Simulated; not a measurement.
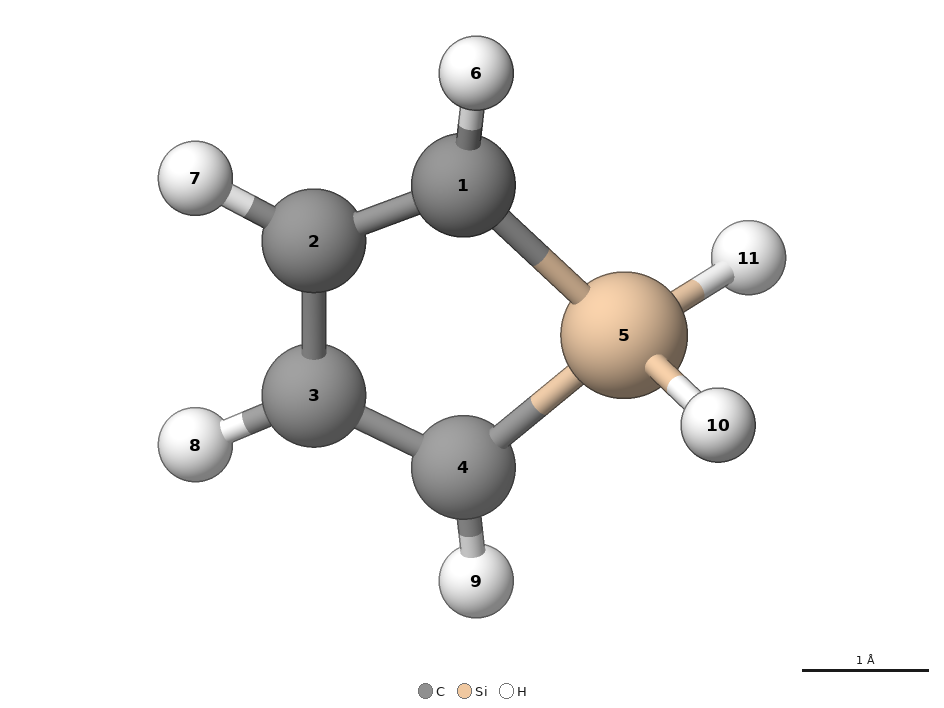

The atoms are numbered. Computed geometry: PBE0-D4/def2-TZVP optimisation.

Question: Describe the coordination of atom 1.

Answer: C1 has 3 neighbours (C2 at 1.34, Si5 at 1.86, H6 at 1.08 Å); the arrangement is trigonal planar.

Question: Describe the coordination of atom 2.

Answer: C2 has 3 neighbours (C1 at 1.34, C3 at 1.48, H7 at 1.09 Å); the arrangement is trigonal planar.

Question: What is the dihedral angle C2–C1–Si5–C4?

Answer: 0° in size, that is syn (eclipsed).

Cost: the PBE0-D4/def2-TZVP relaxation behind this (11 atoms in its input) needed 17 s of wall time on 4 threads of AMD EPYC 7R13. The host was shared with other jobs. The program was a development build.
